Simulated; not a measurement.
# AgCl6: from a guess to a relaxed structure, part 2 of 4

The task: take a trial cell of AgCl6 to zero force and stress.

DFT PBE, scalar-relativistic, plane waves, PAW. Earlier steps stand in the parts before.

## 4. Coarse relaxation

Contents of input.yaml:

```yaml
crystal:
  lattice:
    - [5.66220942, 0.0, 0.0]
    - [0.0, 5.66220942, 0.0]
    - [0.0, 0.0, 5.66220942]
  atoms:
    - { symbol: Ag, position: [0.0, 0.0, 0.0] }
    - { symbol: Cl, position: [0.207, 0.5, 0.5] }
    - { symbol: Cl, position: [0.5, 0.207, 0.5] }
    - { symbol: Cl, position: [0.793, 0.5, 0.5] }
    - { symbol: Cl, position: [0.5, 0.793, 0.5] }
    - { symbol: Cl, position: [0.5, 0.5, 0.207] }
    - { symbol: Cl, position: [0.5, 0.5, 0.793] }
basis:
  ecutwfc: 420
kpoints:
  mp_grid: { grid: [4, 4, 4] }
hamiltonian:
  xc: pbe
scf:
  occupations: { method: gaussian, width: 0.1 }
  lower_state_search: "off"
output:
  forces: true
  stress: true
  eigenvalues: true
relax:
  adjacent_minimum: "off"
  f_tol: 0.04
  max_steps: 70
  cell: { stress_tol: 0.4 }
```

On the command line:

```bash
$ dft run input.yaml --threads 1 --pin off --max-ram 2048MiB --backend cpu --events-out ev --progress --plain --runs-dir out
```

Output:

```text
Warning: RAYON_NUM_THREADS=1 ignored (pool sized by the plan → 1); use --threads N
Engine: dft, aarch64-unknown-linux-gnu
Pseudopotentials: kind: paw
Pseudopotential: Ag, paw, valence charge 19, recommended cutoff 420 eV (normal), Ag.paw
Pseudopotential: Cl, paw, valence charge 7, recommended cutoff 420 eV (normal), Cl.paw
Functional definition: PBE
  parameter kappa = 0.804
  parameter beta = 0.06672455060314922
  exchange = pbe_x(kappa = kappa, mu = beta*pi^2/3)
  correlation = pbe_c(beta = beta)
Crystal: 7 atoms, lattice volume = 181.534 Å³
Basis set: ecut = 420 eV, 3575 PW (Γ), exchange–correlation on 80×80×80 points (8 copies of the dense FFT grid, shifted against one another)
Bands: 38, of which v1, the nominal top of the filled ones, is band 31 counted from 1 (30 counted from 0)
Symmetry: 48 space group operations
Space group: Pm-3m (ITA 221), of the structure as read, at distance tolerance 5.7e-5 Å
k-points: 10 of 64
Non-local potential: Ag, projectors of the file, l = 0: 3, l = 1: 2, l = 2: 2, l = 3: 1
Non-local potential: Cl, projectors of the file, l = 0: 2, l = 1: 2, l = 2: 2
PAW form: soft (Blöchl's): semilocal exchange-correlation on the pseudo side does not see the compensation charge
PAW one-centre angular grid: Ag, 590 points (default); XC on 64 Gauss nodes
PAW one-centre angular grid: Cl, 110 points (default); XC on 64 Gauss nodes
Initial density: superposition of atomic densities (neutral atoms: chi_scale 0, normalization atom), corrected by the library's trained network
Initial wavefunctions: pseudopotential atomic-orbital guess
Functional: x = pbe(κ = 0.804, μ = 0.2195149727645171), c = pbe(β = 0.06672455060314922)
SCF iter   1: F=—  HF=-14054.941741 eV  |F-HF|=—  |Δ(HF+E_count)|=         —  Δρ=4.16e-3  dr2=1.17e-1  ethr=1.77e-3  ⟨swp⟩=8.3  Hψ=1718  notcnv=0
preconditioner: auto → LDOS  [metal: Δε(μ)=0.068 eV  Ē_g=9.739 eV  σ=0.100 eV  W_gap=0.36  n_scr=32 (ndim 8)  ℏωp=20.1 eV  f_vac=0.190  D(μ)=5.90/eV (n_scr^D=32)  β→1.0]
SCF iter   2: F=—  HF=-14054.939459 eV  |F-HF|=—  |Δ(HF+E_count)|=   2.28e-3  Δρ=3.36e-3  dr2=8.27e-2  ethr=1.91e-4  ⟨swp⟩=2.0  Hψ=635  notcnv=0  defer=10
SCF iter   3: F=—  HF=-14054.932292 eV  |F-HF|=—  |Δ(HF+E_count)|=   7.17e-3  Δρ=1.21e-3  dr2=7.91e-3  ethr=1.35e-4  ⟨swp⟩=2.0  Hψ=462  notcnv=0  defer=10
SCF iter   4: F=—  HF=-14054.931746 eV  |F-HF|=—  |Δ(HF+E_count)|=   5.47e-4  Δρ=5.21e-4  dr2=4.41e-4  ethr=1.30e-5  ⟨swp⟩=2.0  Hψ=548  notcnv=0  defer=9
SCF iter   5: F=—  HF=-14054.931671 eV  |F-HF|=—  |Δ(HF+E_count)|=   7.45e-5  Δρ=1.43e-4  dr2=1.16e-4  ethr=7.22e-7  ⟨swp⟩=2.0  Hψ=632  notcnv=0  defer=9
SCF iter   6: F=—  HF=-14054.931674 eV  |F-HF|=—  |Δ(HF+E_count)|=   2.72e-6  Δρ=1.95e-5  dr2=1.31e-6  ethr=1.89e-7  ⟨swp⟩=1.4  Hψ=372  notcnv=0  defer=9
SCF iter   7: F=—  HF=-14054.931690 eV  |F-HF|=—  |Δ(HF+E_count)|=   1.64e-5  Δρ=5.09e-6  dr2=7.25e-8  ethr=1.64e-10  ⟨swp⟩=8.7  Hψ=1820  notcnv=0
SCF iter   8: F=-14054.931691 eV  HF=-14054.931691 eV  |F-HF|=5.89e-10  |Δ(HF+E_count)|=   1.08e-8  Δρ=1.82e-6  dr2=6.88e-9  ethr=1.19e-10  ⟨swp⟩=2.0  Hψ=1301  notcnv=0
SCF 1 converged in 8 iterations: F = -14054.931691 eV  dr2 = 6.88e-9
relax step   1: F+E_penalty+E_count = -14054.93169050 eV  Δ(F+E_penalty+E_count) = +0.000e0 eV  max|allowed force component| = 7.129e0 eV/Å  Δτ_max = 0.0000 Å  P = +23.226 GPa  Ω = 181.534 Å³  (8 SCF iters, dr2 threshold 1.00e-7 eV, accepted)
Crystal: 7 atoms, lattice volume = 209.653 Å³
Basis set: ecut = 420 eV, 4067 PW (Γ), exchange–correlation on 80×80×80 points (8 copies of the dense FFT grid, shifted against one another)
Initial density: handed on by an earlier stage of this run
Initial wavefunctions: those handed on with the density
iter 1 solved again at ethr=2.31e-3 eV; its pass at ethr=3.10e-3 eV (dr2=1.41e0 eV) is discarded
SCF iter   1: F=—  HF=-14060.501149 eV  |F-HF|=—  |Δ(HF+E_count)|=         —  Δρ=1.28e-2  dr2=1.40e0  ethr=2.31e-3  ⟨swp⟩=1.0  Hψ=2069  notcnv=0
preconditioner: auto → LDOS  [insulator: Δε(μ)=0.119 eV  Ē_g=9.333 eV  σ=0.100 eV  W_gap=0.58  n_scr=32 (ndim 8)  ℏωp=18.7 eV  f_vac=0.254  D(μ)=3.12/eV (n_scr^D=18)  ε∞_Penn≈5.0  β→1.0]
SCF iter   2: F=—  HF=-14063.472777 eV  |F-HF|=—  |Δ(HF+E_count)|=    2.97e0  Δρ=4.15e-2  dr2=1.58e1  ethr=2.30e-3  ⟨swp⟩=4.0  Hψ=908  notcnv=0  defer=1  recentre
SCF iter   3: F=—  HF=-14060.177133 eV  |F-HF|=—  |Δ(HF+E_count)|=    3.30e0  Δρ=6.98e-3  dr2=5.39e-1  ethr=2.30e-3  ⟨swp⟩=3.5  Hψ=760  notcnv=0  defer=16
SCF iter   4: F=—  HF=-14060.071876 eV  |F-HF|=—  |Δ(HF+E_count)|=   1.05e-1  Δρ=1.88e-3  dr2=1.72e-2  ethr=8.83e-4  ⟨swp⟩=3.0  Hψ=534  notcnv=0  defer=12
SCF iter   5: F=—  HF=-14060.069837 eV  |F-HF|=—  |Δ(HF+E_count)|=   2.04e-3  Δρ=1.03e-3  dr2=8.30e-3  ethr=2.82e-5  ⟨swp⟩=2.3  Hψ=666  notcnv=0  defer=9
SCF iter   6: F=—  HF=-14060.069994 eV  |F-HF|=—  |Δ(HF+E_count)|=   1.57e-4  Δρ=7.08e-4  dr2=5.53e-3  ethr=1.36e-5  ⟨swp⟩=2.5  Hψ=550  notcnv=0  defer=9
SCF iter   7: F=—  HF=-14060.069420 eV  |F-HF|=—  |Δ(HF+E_count)|=   5.74e-4  Δρ=3.67e-4  dr2=1.38e-3  ethr=9.06e-6  ⟨swp⟩=1.0  Hψ=371  notcnv=0  defer=9
SCF iter   8: F=—  HF=-14060.069239 eV  |F-HF|=—  |Δ(HF+E_count)|=   1.82e-4  Δρ=9.20e-5  dr2=8.13e-5  ethr=2.26e-6  ⟨swp⟩=1.1  Hψ=372  notcnv=0  defer=9
SCF iter   9: F=—  HF=-14060.069266 eV  |F-HF|=—  |Δ(HF+E_count)|=   2.79e-5  Δρ=1.26e-5  dr2=3.28e-7  ethr=1.15e-9  ⟨swp⟩=10.4  Hψ=1754  notcnv=0
SCF iter  10: F=-14060.069266 eV  HF=-14060.069266 eV  |F-HF|=3.09e-8  |Δ(HF+E_count)|=   3.75e-8  Δρ=2.75e-6  dr2=4.63e-8  ethr=5.37e-10  ⟨swp⟩=2.0  Hψ=1320  notcnv=0
SCF 2 converged in 10 iterations: F = -14060.069266 eV  dr2 = 4.63e-8
relax step   2: F+E_penalty+E_count = -14060.06926642 eV  Δ(F+E_penalty+E_count) = -5.138e0 eV  max|allowed force component| = 3.724e0 eV/Å  Δτ_max = 0.0707 Å  P = +10.810 GPa  Ω = 209.653 Å³  energy of the carried Pulay correction = -1.672e-3 eV  (10 SCF iters, dr2 threshold 7.00e-7 eV, accepted)
Crystal: 7 atoms, lattice volume = 240.235 Å³
Basis set: ecut = 420 eV, 4697 PW (Γ), exchange–correlation on 80×80×80 points (8 copies of the dense FFT grid, shifted against one another)
iter 1 solved again at ethr=1.62e-3 eV; its pass at ethr=3.10e-3 eV (dr2=9.91e-1 eV) is discarded
SCF iter   1: F=—  HF=-14063.145580 eV  |F-HF|=—  |Δ(HF+E_count)|=         —  Δρ=1.33e-2  dr2=9.88e-1  ethr=1.62e-3  ⟨swp⟩=1.2  Hψ=2071  notcnv=0
preconditioner: auto → LDOS  [metal: Δε(μ)=0.121 eV  Ē_g=9.112 eV  σ=0.100 eV  W_gap=0.49  n_scr=32 (ndim 8)  ℏωp=17.4 eV  f_vac=0.305  D(μ)=4.79/eV (n_scr^D=26)  β→1.0]
SCF iter   2: F=—  HF=-14064.728763 eV  |F-HF|=—  |Δ(HF+E_count)|=    1.58e0  Δρ=3.45e-2  dr2=1.27e1  ethr=1.62e-3  ⟨swp⟩=3.6  Hψ=815  notcnv=0  recentre
SCF iter   3: F=—  HF=-14062.982656 eV  |F-HF|=—  |Δ(HF+E_count)|=    1.75e0  Δρ=7.85e-3  dr2=6.03e-1  ethr=1.62e-3  ⟨swp⟩=3.0  Hψ=731  notcnv=0  defer=9
SCF iter   4: F=—  HF=-14062.859990 eV  |F-HF|=—  |Δ(HF+E_count)|=   1.23e-1  Δρ=1.79e-3  dr2=2.38e-2  ethr=9.89e-4  ⟨swp⟩=2.1  Hψ=505  notcnv=0  defer=10
SCF iter   5: F=—  HF=-14062.858427 eV  |F-HF|=—  |Δ(HF+E_count)|=   1.56e-3  Δρ=1.09e-3  dr2=1.33e-2  ethr=3.91e-5  ⟨swp⟩=1.4  Hψ=469  notcnv=0  defer=10
SCF iter   6: F=—  HF=-14062.857436 eV  |F-HF|=—  |Δ(HF+E_count)|=   9.91e-4  Δρ=3.52e-4  dr2=3.13e-4  ethr=2.18e-5  ⟨swp⟩=1.2  Hψ=390  notcnv=0  defer=10
SCF iter   7: F=—  HF=-14062.857460 eV  |F-HF|=—  |Δ(HF+E_count)|=   2.43e-5  Δρ=3.77e-4  dr2=1.35e-3  ethr=5.14e-7  ⟨swp⟩=2.6  Hψ=641  notcnv=0  defer=10
SCF iter   8: F=—  HF=-14062.857387 eV  |F-HF|=—  |Δ(HF+E_count)|=   7.31e-5  Δρ=2.38e-4  dr2=7.01e-4  ethr=5.14e-7  ⟨swp⟩=1.0  Hψ=370  notcnv=0  defer=10
SCF iter   9: F=—  HF=-14062.857318 eV  |F-HF|=—  |Δ(HF+E_count)|=   6.88e-5  Δρ=6.54e-5  dr2=5.48e-5  ethr=5.14e-7  ⟨swp⟩=1.1  Hψ=371  notcnv=0  defer=10
SCF iter  10: F=—  HF=-14062.857314 eV  |F-HF|=—  |Δ(HF+E_count)|=   4.49e-6  Δρ=2.67e-5  dr2=8.73e-6  ethr=8.99e-8  ⟨swp⟩=1.0  Hψ=370  notcnv=0  defer=10
SCF iter  11: F=-14062.857313 eV  HF=-14062.857313 eV  |F-HF|=4.72e-8  |Δ(HF+E_count)|=   8.52e-7  Δρ=2.72e-6  dr2=6.46e-8  ethr=1.15e-9  ⟨swp⟩=9.6  Hψ=1548  notcnv=0
SCF 3 converged in 11 iterations: F = -14062.857313 eV  dr2 = 6.46e-8
relax step   3: F+E_penalty+E_count = -14062.85731277 eV  Δ(F+E_penalty+E_count) = -2.788e0 eV  max|allowed force component| = 1.885e0 eV/Å  Δτ_max = 0.0847 Å  P = +4.097 GPa  Ω = 240.235 Å³  energy of the carried Pulay correction = -3.240e-3 eV  (11 SCF iters, dr2 threshold 7.00e-7 eV, accepted)
[... from here on, the SCF cycles and remarks between the steps are left out ...]
relax step   4: F+E_penalty+E_count = -14064.04682694 eV  Δ(F+E_penalty+E_count) = -1.190e0 eV  max|allowed force component| = 8.368e-1 eV/Å  Δτ_max = 0.0814 Å  P = +1.717 GPa  Ω = 268.221 Å³  energy of the carried Pulay correction = -4.491e-3 eV  (8 SCF iters, dr2 threshold 7.00e-7 eV, accepted)
relax step   5: F+E_penalty+E_count = -14064.41356116 eV  Δ(F+E_penalty+E_count) = -3.667e-1 eV  max|allowed force component| = 1.090e-1 eV/Å  Δτ_max = 0.0629 Å  P = -0.083 GPa  Ω = 305.119 Å³  energy of the carried Pulay correction = -5.928e-3 eV  (8 SCF iters, dr2 threshold 7.00e-7 eV, accepted)
relax step   6: F+E_penalty+E_count = -14064.41508115 eV  Δ(F+E_penalty+E_count) = -1.520e-3 eV  max|allowed force component| = 3.091e-3 eV/Å  Δτ_max = 0.0036 Å  P = +0.060 GPa  Ω = 304.502 Å³  energy of the carried Pulay correction = -5.906e-3 eV  (7 SCF iters, dr2 threshold 7.00e-7 eV, accepted)
relax step   7: F+E_penalty+E_count = -14064.60261055 eV  Δ(F+E_penalty+E_count) = -1.875e-1 eV  max|allowed force component| = 1.531e-2 eV/Å  Δτ_max = 0.0000 Å  P = +1.038 GPa  Ω = 304.502 Å³  stress off target by 1.04e0 GPa  SCF on the basis re-selected at this cell (its energy is not comparable with the rows above)  (8 SCF iters)
relax step   8: F+E_penalty+E_count = -14064.69117826 eV  Δ(F+E_penalty+E_count) = -8.857e-2 eV  max|allowed force component| = 2.387e-2 eV/Å  Δτ_max = 0.0154 Å  P = +0.607 GPa  Ω = 321.804 Å³  energy of the carried Pulay correction = -7.915e-4 eV  (8 SCF iters, dr2 threshold 7.00e-7 eV, accepted)
relax step   9: F+E_penalty+E_count = -14064.77135010 eV  Δ(F+E_penalty+E_count) = -8.017e-2 eV  max|allowed force component| = 7.793e-2 eV/Å  Δτ_max = 0.0308 Å  P = +0.068 GPa  Ω = 359.707 Å³  energy of the carried Pulay correction = -3.491e-3 eV  (8 SCF iters, dr2 threshold 7.00e-7 eV, accepted)
relax step  10: F+E_penalty+E_count = -14064.77922087 eV  Δ(F+E_penalty+E_count) = -7.871e-3 eV  max|allowed force component| = 5.013e-2 eV/Å  Δτ_max = 0.0134 Å  P = -0.010 GPa  Ω = 375.074 Å³  energy of the carried Pulay correction = -4.677e-3 eV  (8 SCF iters, dr2 threshold 3.80e-7 eV, accepted)
relax step  11: F+E_penalty+E_count = -14064.77991004 eV  Δ(F+E_penalty+E_count) = -6.892e-4 eV  max|allowed force component| = 3.147e-3 eV/Å  Δτ_max = 0.0060 Å  P = +0.010 GPa  Ω = 380.408 Å³  energy of the carried Pulay correction = -5.070e-3 eV  (7 SCF iters, dr2 threshold 1.57e-7 eV, accepted)
Basis set: ecut = 420 eV, 7441 PW (Γ), exchange–correlation on 100×100×100 points (8 copies of the dense FFT grid, shifted against one another)
iter 1 solved again at ethr=5.62e-7 eV; its pass at ethr=3.10e-3 eV (dr2=3.43e-4 eV) is discarded
SCF iter   1: F=—  HF=-14064.780100 eV  |F-HF|=—  |Δ(HF+E_count)|=         —  Δρ=2.57e-4  dr2=2.14e-4  ethr=5.62e-7  ⟨swp⟩=3.0  Hψ=2630  notcnv=0
preconditioner: auto → LDOS  [metal: Δε(μ)=0.034 eV  Ē_g=9.051 eV  σ=0.100 eV  W_gap=0.19  n_scr=56 (ndim 8)  ℏωp=13.9 eV  f_vac=0.406  D(μ)=11.43/eV (n_scr^D=80)  β→1.0]
SCF iter   2: F=—  HF=-14064.785124 eV  |F-HF|=—  |Δ(HF+E_count)|=   5.02e-3  Δρ=1.00e-4  dr2=2.12e-4  ethr=3.52e-7  ⟨swp⟩=2.6  Hψ=636  notcnv=0
SCF iter   3: F=—  HF=-14064.785060 eV  |F-HF|=—  |Δ(HF+E_count)|=   6.39e-5  Δρ=4.65e-5  dr2=3.80e-5  ethr=3.47e-7  ⟨swp⟩=1.5  Hψ=385  notcnv=0
SCF iter   4: F=—  HF=-14064.785164 eV  |F-HF|=—  |Δ(HF+E_count)|=   1.04e-4  Δρ=2.08e-5  dr2=1.39e-6  ethr=6.23e-8  ⟨swp⟩=2.0  Hψ=390  notcnv=0
SCF iter   5: F=—  HF=-14064.784729 eV  |F-HF|=—  |Δ(HF+E_count)|=   4.34e-4  Δρ=4.32e-6  dr2=1.16e-7  ethr=2.27e-9  ⟨swp⟩=2.0  Hψ=693  notcnv=0
SCF iter   6: F=—  HF=-14064.784729 eV  |F-HF|=—  |Δ(HF+E_count)|=   1.02e-7  Δρ=2.82e-6  dr2=1.61e-7  ethr=1.89e-10  ⟨swp⟩=2.0  Hψ=642  notcnv=0
SCF iter   7: F=—  HF=-14064.784729 eV  |F-HF|=—  |Δ(HF+E_count)|=   2.77e-9  Δρ=9.88e-7  dr2=2.09e-8  ethr=1.89e-10  ⟨swp⟩=1.2  Hψ=382  notcnv=0
SCF iter   8: F=-14064.784729 eV  HF=-14064.784729 eV  |F-HF|=2.53e-10  |Δ(HF+E_count)|=  7.26e-10  Δρ=2.60e-7  dr2=6.24e-10  ethr=7.34e-12  ⟨swp⟩=3.9  Hψ=1365  notcnv=0
SCF 12 converged in 8 iterations: F = -14064.784729 eV  dr2 = 6.24e-10
relax step  12: F+E_penalty+E_count = -14064.78472934 eV  Δ(F+E_penalty+E_count) = -4.819e-3 eV  max|allowed force component| = 2.167e-3 eV/Å  Δτ_max = 0.0000 Å  P = +0.025 GPa  Ω = 380.408 Å³  stress off target by 2.52e-2 GPa  SCF on the basis re-selected at this cell (its energy is not comparable with the rows above)  (8 SCF iters)
basis re-selected at this cell: Δ(F+E_penalty+E_count) = -4.819e-3 eV, ΔP = +0.015 GPa vs the last step (what re-selecting the basis moved, of the pressure what is left beyond the Pulay correction that the steps carried, after the strain that the cell walked since its last selection, with what the two solves' SCF thresholds leave and, on support functions, any second-order correction that the steps lacked; it is no measure of the basis error at this ecutwfc). The dense FFT grid was sized anew with the basis: this SCF ran on 50×50×50 points, the steps before it on 45×45×45, so part of this shift can come from that change (see relax.cell in the input reference). This SCF's stress stands 2.52e-2 GPa from its target on what of the cell is left free (relax.cell.stress_tol is 4.00e-1 GPa) and its largest allowed force component is 2.17e-3 eV/Å (relax.f_tol is 4.00e-2 eV/Å): within both
SCF converged after 8 iterations
Free energy (F): -14064.784729 eV
Harris-Foulkes:  -14064.784729 eV  (|F-HF|=2.53e-10)
Internal energy: -14064.727355 eV  (E = F + TS)
E sigma→0 (E₀):  -14064.756042 eV
Entropy (-TS):   -0.057375 eV (-8.196 meV/atom)
Fermi energy:    -0.713688 eV
--- Per-component energies (eV) ---
  E_band       = -888.844758
  E_kinetic    = 1485.604736
  E_local      = -6916.893055  (includes V_loc(G=0)·N_el)
  E_nonlocal   = 255.986800
  E_hartree    = 2818.328130
  E_xc         = -817.165696
  E_vxc        = -952.352943  (∫ρ·V_xc dr)
  E_paw        = -7860.171154  (= ΣΔE_a)
  E_vpaw       = -397.849250  (= ΣTr[D̂ρ^β])
  E_aug_tail   = 0.000865  (compensation charges beyond the density's cutoff)
  E_ewald      = -3030.417981
  E_smearing   = -0.057375  (= −TS)
  E_closure    = -0.000000  (closes the sum)
  Σ components = -14064.784729   (vs F -14064.784729, Δ=0.00e0)
--- Forces (eV/Å), atoms counted from 1 ---
  atom   1  Ag    -0.00000000     0.00000000    -0.00000000
  atom   2  Cl     0.00216676     0.00000000    -0.00000000
  atom   3  Cl    -0.00000000     0.00216676    -0.00000000
  atom   4  Cl    -0.00216676    -0.00000000     0.00000000
  atom   5  Cl     0.00000000    -0.00216676     0.00000000
  atom   6  Cl    -0.00000000    -0.00000000     0.00216676
  atom   7  Cl     0.00000000     0.00000000    -0.00216676
  max |Σ_I F_I| component: 4.48e-18 eV/Å
--- Stress (GPa, compression-positive) ---
        0.025204       0.000000       0.000000
        0.000000       0.025204       0.000000
        0.000000       0.000000       0.025204
  P = ⅓ Tr σ = 0.0252 GPa (0.252 kbar)
--- Band table (eV; the first three rows and the last of 10) ---
  k-point 0: bands = ["-91.7152", "-55.2509", "-55.2509", "-55.2509", "-18.3928", "-18.2878", "-18.2878", "-14.6372", "-14.6372", "-14.6372", "-7.6390", "-6.7242", "-6.7242", "-5.0791", "-5.0791", "-5.0791", "-4.9333", "-4.9333", "-4.9333", "-4.1553", "-4.1553", "-4.1535", "-4.1535", "-4.1535", "-3.0652", "-3.0652", "-3.0652", "-2.1778", "-2.1778", "-2.1778", "-0.7770", "0.1052", "0.1052", "0.1052", "3.7921", "3.7921", "3.7921", "4.1856"]
  k-point 1: bands = ["-91.7152", "-55.2509", "-55.2509", "-55.2509", "-18.3798", "-18.3011", "-18.2877", "-14.6386", "-14.6372", "-14.6372", "-7.5345", "-6.8601", "-6.7241", "-5.0674", "-5.0674", "-5.0501", "-4.9649", "-4.9649", "-4.9358", "-4.1547", "-4.1545", "-4.1534", "-4.1524", "-4.1524", "-3.0651", "-2.9362", "-2.9362", "-2.3119", "-2.3119", "-2.1778", "-0.7323", "0.0574", "0.1304", "0.1304", "3.1017", "3.7705", "3.7705", "4.6376"]
  k-point 2: bands = ["-91.7152", "-55.2509", "-55.2509", "-55.2509", "-18.3591", "-18.3221", "-18.2877", "-14.6400", "-14.6371", "-14.6371", "-7.3581", "-7.0657", "-6.7241", "-5.0407", "-5.0407", "-5.0232", "-5.0107", "-5.0107", "-4.9384", "-4.1540", "-4.1536", "-4.1532", "-4.1513", "-4.1513", "-3.0650", "-2.6649", "-2.6649", "-2.5883", "-2.5883", "-2.1778", "-0.6844", "0.0107", "0.1547", "0.1547", "2.7548", "3.7494", "3.7494", "4.9039"]
  k-point 9: bands = ["-91.7152", "-55.2509", "-55.2509", "-55.2509", "-18.3220", "-18.3220", "-18.3220", "-14.8605", "-14.5263", "-14.5263", "-7.0498", "-7.0498", "-7.0498", "-5.2720", "-5.2720", "-5.2720", "-4.7294", "-4.7294", "-4.7294", "-4.1541", "-4.1541", "-4.1541", "-4.1534", "-4.1534", "-2.7172", "-2.7172", "-2.7172", "-2.5143", "-2.5143", "-2.5143", "-1.1482", "-0.6514", "0.6651", "0.6651", "3.4069", "3.4069", "3.4069", "5.3687"]
--- Relaxed structure (10 steps of the walk, 10 accepted, 2 SCFs on fresh bases) ---
  F+E_penalty+E_count = -14064.78472934 eV   max|allowed force component| = 2.167e-3 eV/Å   (the final SCF, on the basis selected at the relaxed cell)
  cell:  # Å, volume = 380.4080 Å³
    - [7.2457480228600115, 4.397540039684188e-33, 1.4123486258839729e-33]
    - [1.324076836766225e-33, 7.2457480228600115, -3.8518598887744726e-34]
    - [3.466673899897024e-33, -3.8518598887744726e-34, 7.2457480228600115]
  atoms:
    - { symbol: Ag, position: [5.252034060412895e-19, 1.3130085151032168e-19, 1.050406812082588e-18] }
    - { symbol: Cl, position: [0.1418436306531014, 0.5, 0.5] }
    - { symbol: Cl, position: [0.5, 0.14184363065310146, 0.5] }
    - { symbol: Cl, position: [0.8581563693468988, 0.5, 0.5] }
    - { symbol: Cl, position: [0.5, 0.8581563693468988, 0.5] }
    - { symbol: Cl, position: [0.5, 0.5, 0.14184363065310146] }
    - { symbol: Cl, position: [0.5, 0.5, 0.8581563693468988] }
```

It took 73 s on 1 thread of Arm Neoverse V2, shared host; peak memory 0.53 GiB.

The steps of the relaxation:

| step | energy from step 1 (eV/cell) | largest force component (eV/Å) | pressure (GPa) | volume (Å³) |
| --- | --- | --- | --- | --- |
| 1 | 0.0000 | 7.1295 | 23.23 | 181.53 |
| 2 | -5.1376 | 3.7244 | 10.81 | 209.65 |
| 3 | -7.9256 | 1.8846 | 4.10 | 240.23 |
| 4 | -9.1151 | 0.8368 | 1.72 | 268.22 |
| 5 | -9.4819 | 0.1090 | -0.08 | 305.12 |
| 6 | -9.4834 | 0.0031 | 0.06 | 304.50 |
| 7 | -9.6709 | 0.0153 | 1.04 | 304.50 |
| 8 | -9.7595 | 0.0239 | 0.61 | 321.80 |
| 9 | -9.8397 | 0.0779 | 0.07 | 359.71 |
| 10 | -9.8475 | 0.0501 | -0.01 | 375.07 |
| 11 | -9.8482 | 0.0031 | 0.01 | 380.41 |
| 12 | -9.8530 | 0.0022 | 0.03 | 380.41 |

Step 1 is the start. Steps 7, 12 each repeat the geometry before them on a plane-wave basis chosen anew, so the energy can jump there without any move.

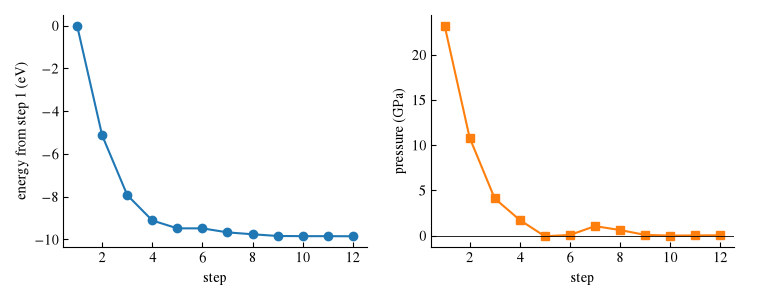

Energy and pressure along the relaxation.

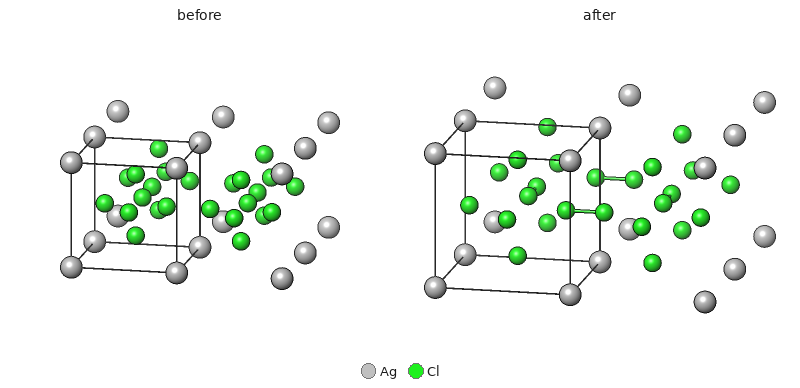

The structure before (left) and after (right) the relaxation, drawn at the same scale.

|  | before | after | change |
| --- | --- | --- | --- |
| a (Å) | 5.662 | 7.246 | +28.0 % |
| b (Å) | 5.662 | 7.246 | +28.0 % |
| c (Å) | 5.662 | 7.246 | +28.0 % |
| volume (Å³/atom) | 25.93 | 54.34 | +109.6 % |
| shortest distance (Å) | 2.344 | 2.056 | -12.3 % |
| space group (0.01 Å) | Pm-3m | Pm-3m | same |

The end holds layers, chains or molecules that no bond joins, and this functional has no dispersion term, so the space between them comes out too large.

The run keeps the 48 symmetry operations of the start, so it could not have lowered the symmetry.

[end of part 2 of 4]
